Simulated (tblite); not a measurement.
## Geometry relaxation of C₂H₄Cl₂

- system: C₂H₄Cl₂, SMILES ClCCCl
- method: GFN2-xTB geometry optimisation, gas phase (tblite 0.8.0)

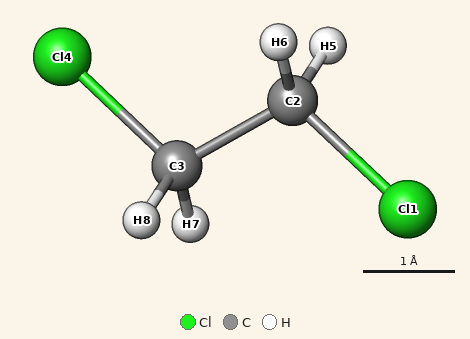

The structure as given in the input (ball-and-stick view, seen at a tilt; atoms are numbered from 1 in the order of the input).

**Key numbers**

```tsv
quantity	value
outcome	converged
total energy	−419.4968 eV
hardware	1 CPU thread, shared host
peak memory	0.18 GiB
```

**Input**
```
{"job": {"xc": "GFN2-xTB", "basis": "xTB", "kind": "relax"}, "charge": 0, "multiplicity": 1}
Cl     2.080100    -0.629900    -0.003400
C      0.625000     0.421900     0.048800
C     -0.621600    -0.421400    -0.058700
Cl    -2.073200     0.634200    -0.009500
H      0.709800     1.136800    -0.753100
H      0.653300     0.961900     1.004400
H     -0.658600    -0.959800    -1.014300
H     -0.705700    -1.134200     0.761300
```

The first line tells a small driver script what to run in tblite; the rest is the geometry in Å.

Launched with:
```bash
OMP_NUM_THREADS=1 python <driver script> task.json out
```

**Output**
```
step      E/eV     max force
  0    -419.48614    0.636
  1    -419.49333    0.176
  2    -419.49453    0.123
  3    -419.49601    0.083
  4    -419.49627    0.048
  5    -419.49648    0.033
  6    -419.49648    0.033
  7    -419.49654    0.030
  8    -419.49668    0.020
  9    -419.49670    0.021
 10    -419.49674    0.016
 11    -419.49675    0.010
 12    -419.49676    0.007
 13    -419.49676    0.004
 14    -419.49676    0.003
```

**Trajectory as extended XYZ (Å, eV, eV/Å), 12 frames, from step=0 to step=14**
```
8
Properties=species:S:1:pos:R:3:forces:R:3 step=0 energy=-419.48614
Cl    2.0801   -0.6299   -0.0034   -0.2280   0.1040  -0.0170
C     0.6250    0.4219    0.0488    0.1540  -0.0110   0.6170
C    -0.6216   -0.4214   -0.0587   -0.1900  -0.1720  -0.3300
Cl   -2.0732    0.6342   -0.0095    0.2080  -0.0910   0.0330
H     0.7098    1.1368   -0.7531    0.0110   0.1580  -0.3670
H     0.6533    0.9619    1.0044    0.0110  -0.1490  -0.1380
H    -0.6586   -0.9598   -1.0143    0.0260   0.1030   0.1750
H    -0.7057   -1.1342    0.7613    0.0090   0.0580   0.0270
8
Properties=species:S:1:pos:R:3:forces:R:3 step=1 energy=-419.49333
Cl    2.0768   -0.6284   -0.0036   -0.1650   0.0620   0.0030
C     0.6272    0.4217    0.0576    0.0170   0.0280  -0.0410
C    -0.6243   -0.4239   -0.0634   -0.0260  -0.0100   0.0220
Cl   -2.0702    0.6329   -0.0091    0.1560  -0.0620   0.0200
H     0.7100    1.1390   -0.7584   -0.0090  -0.0480  -0.0710
H     0.6535    0.9597    1.0024    0.0050  -0.0210   0.1120
H    -0.6583   -0.9583   -1.0118    0.0300   0.0010  -0.0260
H    -0.7056   -1.1334    0.7617   -0.0080   0.0510  -0.0180
8
Properties=species:S:1:pos:R:3:forces:R:3 step=2 energy=-419.49453
Cl    2.0740   -0.6273   -0.0036   -0.1190   0.0320   0.0020
C     0.6277    0.4222    0.0579   -0.0290   0.0380  -0.0500
C    -0.6250   -0.4243   -0.0636    0.0280   0.0170   0.0180
Cl   -2.0675    0.6318   -0.0087    0.1090  -0.0320   0.0190
H     0.7099    1.1385   -0.7600   -0.0130  -0.0520  -0.0420
H     0.6536    0.9592    1.0039    0.0010  -0.0190   0.0870
H    -0.6578   -0.9582   -1.0119    0.0300  -0.0090  -0.0340
H    -0.7057   -1.1325    0.7615   -0.0070   0.0250   0.0000
8
Properties=species:S:1:pos:R:3:forces:R:3 step=3 energy=-419.49601
Cl    2.0668   -0.6251   -0.0036   -0.0180  -0.0290  -0.0020
C     0.6272    0.4239    0.0578   -0.0650   0.0510  -0.0090
C    -0.6248   -0.4243   -0.0639    0.0740   0.0060  -0.0030
Cl   -2.0610    0.6296   -0.0077    0.0030   0.0340   0.0150
H     0.7093    1.1366   -0.7637   -0.0220  -0.0280  -0.0060
H     0.6537    0.9577    1.0080   -0.0120  -0.0150   0.0110
H    -0.6562   -0.9582   -1.0129    0.0340  -0.0110  -0.0210
H    -0.7060   -1.1308    0.7614    0.0050  -0.0080   0.0160
8
Properties=species:S:1:pos:R:3:forces:R:3 step=5 energy=-419.49648
Cl    2.0633   -0.6257   -0.0037    0.0000  -0.0250  -0.0020
C     0.6247    0.4265    0.0579    0.0060  -0.0060   0.0060
C    -0.6221   -0.4245   -0.0643   -0.0080  -0.0070  -0.0020
Cl   -2.0584    0.6305   -0.0066   -0.0100   0.0270   0.0070
H     0.7079    1.1350   -0.7658   -0.0210   0.0090  -0.0070
H     0.6531    0.9565    1.0099   -0.0170   0.0070  -0.0040
H    -0.6538   -0.9585   -1.0139    0.0330   0.0000   0.0000
H    -0.7057   -1.1304    0.7620    0.0170  -0.0050   0.0020
8
Properties=species:S:1:pos:R:3:forces:R:3 step=6 energy=-419.49648
Cl    2.0633   -0.6257   -0.0037    0.0000  -0.0250  -0.0020
C     0.6247    0.4265    0.0579    0.0060  -0.0060   0.0060
C    -0.6221   -0.4245   -0.0643   -0.0080  -0.0070  -0.0020
Cl   -2.0584    0.6305   -0.0066   -0.0100   0.0270   0.0070
H     0.7079    1.1350   -0.7658   -0.0210   0.0090  -0.0070
H     0.6531    0.9565    1.0099   -0.0170   0.0070  -0.0040
H    -0.6538   -0.9585   -1.0139    0.0330   0.0000   0.0000
H    -0.7057   -1.1304    0.7620    0.0170  -0.0050   0.0020
8
Properties=species:S:1:pos:R:3:forces:R:3 step=7 energy=-419.49654
Cl    2.0633   -0.6261   -0.0038   -0.0030  -0.0210  -0.0020
C     0.6248    0.4264    0.0580    0.0010  -0.0030  -0.0010
C    -0.6223   -0.4247   -0.0643   -0.0040   0.0000   0.0010
Cl   -2.0585    0.6309   -0.0065   -0.0040   0.0210   0.0060
H     0.7076    1.1351   -0.7659   -0.0190   0.0040  -0.0010
H     0.6529    0.9566    1.0098   -0.0150   0.0060  -0.0020
H    -0.6533   -0.9585   -1.0139    0.0300  -0.0010  -0.0020
H    -0.7055   -1.1305    0.7620    0.0140  -0.0050   0.0010
8
Properties=species:S:1:pos:R:3:forces:R:3 step=8 energy=-419.49668
Cl    2.0631   -0.6280   -0.0039   -0.0170  -0.0040  -0.0010
C     0.6250    0.4261    0.0580   -0.0110   0.0060  -0.0050
C    -0.6227   -0.4248   -0.0642    0.0090   0.0120   0.0030
Cl   -2.0590    0.6328   -0.0060    0.0190  -0.0040   0.0020
H     0.7059    1.1355   -0.7660   -0.0090  -0.0100   0.0080
H     0.6515    0.9572    1.0096   -0.0040  -0.0010  -0.0060
H    -0.6507   -0.9586   -1.0141    0.0110   0.0020   0.0010
H    -0.7042   -1.1309    0.7621    0.0020   0.0000  -0.0020
8
Properties=species:S:1:pos:R:3:forces:R:3 step=10 energy=-419.49674
Cl    2.0618   -0.6293   -0.0040   -0.0160   0.0030   0.0000
C     0.6245    0.4262    0.0579    0.0000   0.0000   0.0030
C    -0.6224   -0.4244   -0.0641    0.0030  -0.0050   0.0000
Cl   -2.0580    0.6336   -0.0055    0.0130  -0.0070   0.0000
H     0.7044    1.1353   -0.7658    0.0000   0.0000  -0.0050
H     0.6505    0.9574    1.0091    0.0020   0.0030   0.0040
H    -0.6485   -0.9584   -1.0140    0.0000   0.0040   0.0020
H    -0.7033   -1.1310    0.7619   -0.0020   0.0020  -0.0030
8
Properties=species:S:1:pos:R:3:forces:R:3 step=11 energy=-419.49675
Cl    2.0611   -0.6295   -0.0041   -0.0100   0.0020   0.0000
C     0.6243    0.4263    0.0579    0.0030   0.0010   0.0040
C    -0.6223   -0.4244   -0.0641    0.0010  -0.0070   0.0000
Cl   -2.0574    0.6336   -0.0054    0.0060  -0.0040   0.0000
H     0.7041    1.1352   -0.7659    0.0010   0.0020  -0.0070
H     0.6504    0.9575    1.0090    0.0030   0.0040   0.0060
H    -0.6480   -0.9583   -1.0139   -0.0020   0.0020  -0.0010
H    -0.7032   -1.1310    0.7618   -0.0020   0.0000   0.0000
8
Properties=species:S:1:pos:R:3:forces:R:3 step=12 energy=-419.49676
Cl    2.0606   -0.6295   -0.0041   -0.0030  -0.0010   0.0000
C     0.6243    0.4264    0.0580    0.0020   0.0020   0.0020
C    -0.6221   -0.4245   -0.0640    0.0000  -0.0040   0.0000
Cl   -2.0569    0.6335   -0.0054    0.0000   0.0000   0.0000
H     0.7039    1.1351   -0.7660    0.0010   0.0030  -0.0050
H     0.6504    0.9576    1.0091    0.0020   0.0040   0.0050
H    -0.6478   -0.9582   -1.0139   -0.0010   0.0000  -0.0030
H    -0.7032   -1.1310    0.7618   -0.0010  -0.0030   0.0020
8
Properties=species:S:1:pos:R:3:forces:R:3 step=14 energy=-419.49676
Cl    2.0601   -0.6296   -0.0041    0.0010  -0.0020   0.0000
C     0.6243    0.4266    0.0581   -0.0010   0.0020   0.0000
C    -0.6220   -0.4247   -0.0640    0.0010   0.0010   0.0000
Cl   -2.0567    0.6334   -0.0054   -0.0020   0.0000   0.0000
H     0.7039    1.1352   -0.7662    0.0000   0.0000   0.0000
H     0.6505    0.9579    1.0094    0.0010   0.0020   0.0000
H    -0.6479   -0.9581   -1.0141    0.0000   0.0000  -0.0010
H    -0.7032   -1.1312    0.7618    0.0000  -0.0030   0.0010
```

Cost: the GFN2-xTB geometry optimisation behind this (8 atoms in its input) took 0.1 s of wall time on one thread of Intel Xeon at 2.7 GHz. The machine was shared with other jobs, which can slow a run.
